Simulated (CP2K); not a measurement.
# PM6 run of SiNH4O (SMILES N[SiH]O)

Aim: the vertical ionisation energy of SiNH4O at PM6, from 2 runs. 

The calculation is run with CP2K 2026.2.

6 further runs of the same task are left out: 3 that didn't finish, 3 set aside as unsound or not needed. Runs told in other sessions of the task aren't counted.

## Step 1: The system as given

SiNH4O has 7 atoms, charge 0, and is taken as a doublet. SMILES: `N[SiH]O`. The coordinates come from a PBE0-D4/def2-TZVP relaxation. This is one conformer, not always the lowest.

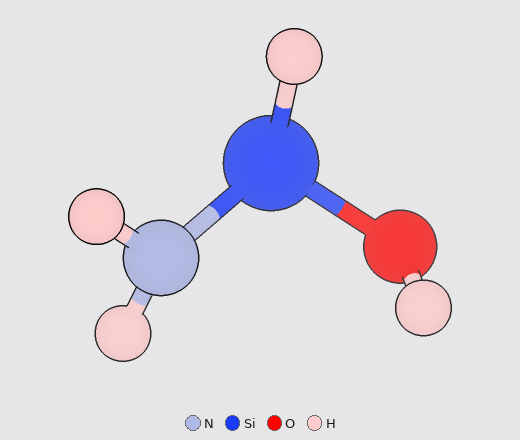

The structure, seen from a chosen angle (nitrogen light blue, silicon blue, oxygen red, hydrogen pink).

## Step 2: The energy at PM6

Contents of molecule.xyz:

```xyz
7

N     -0.694900     0.548300    -0.575200
Si     0.293100     0.159000     0.781300
O      1.622900    -0.672400     0.270300
H     -0.355900     1.168100    -1.294800
H     -1.685800     0.673200    -0.432900
H     -0.599100    -0.661900     1.664700
H      1.480900    -1.282400    -0.459000
```

Contents of molecule.inp:

```
&FORCE_EVAL
   METHOD QS
   &DFT
      MULTIPLICITY 2
      UNRESTRICTED_KOHN_SHAM T
      # Quickstep
      &QS
         METHOD PM6
         EPS_DEFAULT 1.0E-10
         &SE
            &COULOMB
               CUTOFF [angstrom] 50
               RC_RANGE [angstrom] 0
            &END
            &EXCHANGE
               CUTOFF [angstrom] 50
               RC_RANGE [angstrom] 0
            &END
         &END
      &END
      &POISSON
         PERIODIC NONE
         POISSON_SOLVER ANALYTIC
      &END
      # self-consistent field
      &SCF
         SCF_GUESS ATOMIC
         EPS_SCF 1.0E-07
         MAX_SCF 40
         &OT
            MINIMIZER DIIS
            PRECONDITIONER FULL_ALL
         &END
         &OUTER_SCF
            EPS_SCF 1.0E-07
            MAX_SCF 10
         &END
      &END
      # extra output
      &PRINT
         &MOMENTS
            PERIODIC F
            REFERENCE COM
            MAX_MOMENT 1
         &END
         &MO_CUBES
            NLUMO 3
            NHOMO -1
            WRITE_CUBE F
         &END
         &HIRSHFELD OFF
         &END
      &END
   &END
   &SUBSYS
      &CELL
         ABC 19.3 18.5 19
         PERIODIC NONE
      &END
      &TOPOLOGY
         COORD_FILE_NAME molecule.xyz
         COORD_FILE_FORMAT XYZ
         &CENTER_COORDINATES
         &END
      &END
   &END
&END

&GLOBAL
   PROJECT molecule
   RUN_TYPE ENERGY
   PRINT_LEVEL MEDIUM
&END
```

Started as:

```bash
$ OMP_NUM_THREADS=1 cp2k.psmp -i molecule.inp -o molecule.out
```

Standard output:

```text
CP2K| version string:                                       CP2K version 2026.2
[...]
 GLOBAL| Method name                                                        CP2K
[...]
 GLOBAL| Run type                                                         ENERGY
[...]
                             - Atoms:                                          7
[...]
                             - Spherical basis functions:                     21
[...]
 Number of electrons:                                                         10
[...]
     1 OT DIIS     0.15E+00    0.0     0.22191702       -18.2994992287 -1.83E+01
[...]
    10 OT DIIS     0.15E+00    0.0     0.00000010       -21.9942008852 -9.31E-13
  *** SCF run converged in    10 steps ***
  Core-core repulsion energy [eV]:                            819.34745777383694
  Core Hamiltonian energy [eV]:                              -994.30393998451859
  Two-electron integral energy [eV]:                         -847.07232139042901
  Electronic energy [eV]:                                   -1417.84010067973304
  Total energy [eV]:                                         -598.49264290589622
  Atomic reference energy [eV]:                               596.71528827697875
  Heat of formation [kcal/mol]:                               -40.98677468177247
[...]
 SE_DIPOLE| Moment [Debye]          1.88208625      -0.31752013       1.60393589
 SE_DIPOLE| Derivative [a.u.]       0.00000000       0.00000000       0.00000000
 *** WARNING in qs_scf_post_se.F:140 :: Printing of MO cube files not ***
 *** implemented for Semi-Empirical method.                           ***
 ENERGY| Total FORCE_EVAL ( QS ) energy [hartree]            -21.994200885218696
[...]
```

It took 0.89 s on 1 thread of Arm Neoverse V2, shared host.

## Step 3: The singlet cation at the same level

molecule.xyz is that of step 2.

Contents of run.inp:

```
&GLOBAL
   PROJECT run
   RUN_TYPE ENERGY
   PRINT_LEVEL MEDIUM
&END GLOBAL
&FORCE_EVAL
   METHOD QUICKSTEP
   &DFT
      CHARGE 1
      &QS
         METHOD PM6
         EPS_DEFAULT 1.0E-10
         &SE
            &COULOMB
               CUTOFF [angstrom] 50
               RC_RANGE [angstrom] 0
            &END COULOMB
            &EXCHANGE
               CUTOFF [angstrom] 50
               RC_RANGE [angstrom] 0
            &END EXCHANGE
         &END SE
      &END QS
      &POISSON
         PERIODIC NONE
         POISSON_SOLVER ANALYTIC
      &END POISSON
      &SCF
         SCF_GUESS ATOMIC
         EPS_SCF 1.0E-07
         MAX_SCF 40
         &OT
            MINIMIZER DIIS
            PRECONDITIONER FULL_ALL
         &END OT
         &OUTER_SCF
            EPS_SCF 1.0E-07
            MAX_SCF 10
         &END OUTER_SCF
      &END SCF
      &PRINT
         &MOMENTS
            PERIODIC F
            REFERENCE COM
            MAX_MOMENT 1
         &END MOMENTS
         &MO_CUBES
            NLUMO 3
            NHOMO -1
            WRITE_CUBE F
         &END MO_CUBES
         &HIRSHFELD OFF
         &END HIRSHFELD
      &END PRINT
   &END DFT
   &SUBSYS
      &CELL
         ABC 19.3 18.5 19
         PERIODIC NONE
      &END CELL
      &TOPOLOGY
         COORD_FILE_NAME molecule.xyz
         COORD_FILE_FORMAT XYZ
         &CENTER_COORDINATES
         &END CENTER_COORDINATES
      &END TOPOLOGY
   &END SUBSYS
&END FORCE_EVAL
```

Started as:

```bash
$ OMP_NUM_THREADS=1 cp2k.psmp -i run.inp -o run.out
```

Standard output:

```text
CP2K| version string:                                       CP2K version 2026.2
[...]
 GLOBAL| Method name                                                        CP2K
[...]
 GLOBAL| Run type                                                         ENERGY
[...]
                             - Atoms:                                          7
[...]
                             - Spherical basis functions:                     21
[...]
 Number of electrons:                                                         18
[...]
     1 OT DIIS     0.15E+00    0.0     0.44314820       -17.8416706091 -1.78E+01
[...]
     8 OT DIIS     0.15E+00    0.0     0.00000005       -21.7459315939 -6.68E-13
  *** SCF run converged in     8 steps ***
  Core-core repulsion energy [eV]:                            819.34745777383694
  Core Hamiltonian energy [eV]:                              -971.00981305067182
  Two-electron integral energy [eV]:                         -880.14907328607410
  Electronic energy [eV]:                                   -1411.08434969370887
  Total energy [eV]:                                         -591.73689191987194
  Atomic reference energy [eV]:                               596.71528827697875
  Heat of formation [kcal/mol]:                               114.80455641515708
[...]
 SE_DIPOLE| Moment [Debye]          1.68481840      -2.65172829      -1.08536276
 SE_DIPOLE| Derivative [a.u.]       0.00000000       0.00000000       0.00000000
 *** WARNING in qs_scf_post_se.F:140 :: Printing of MO cube files not ***
 *** implemented for Semi-Empirical method.                           ***
 ENERGY| Total FORCE_EVAL ( QS ) energy [hartree]            -21.745931593894266
[...]
```

It took 0.55 s on 1 thread of Arm Neoverse V2, shared host.

## Step 4: What came out

Level: PM6.

| quantity | value |
| --- | --- |
| doublet SiNH4O: total energy | -21.99420 Eh |
| doublet SiNH4O: dipole moment | 2.49 D |
| doublet SiNH4O: heat of formation | -41.0 kcal/mol |
| singlet cation: total energy | -21.74593 Eh |
| singlet cation: heat of formation | 114.8 kcal/mol |
| vertical ionisation energy (to the singlet cation) | 6.756 eV |

In words: The vertical ionisation energy comes to 6.76 eV (156 kcal/mol). Only the singlet of the ionised species was computed; a triplet could lie lower.
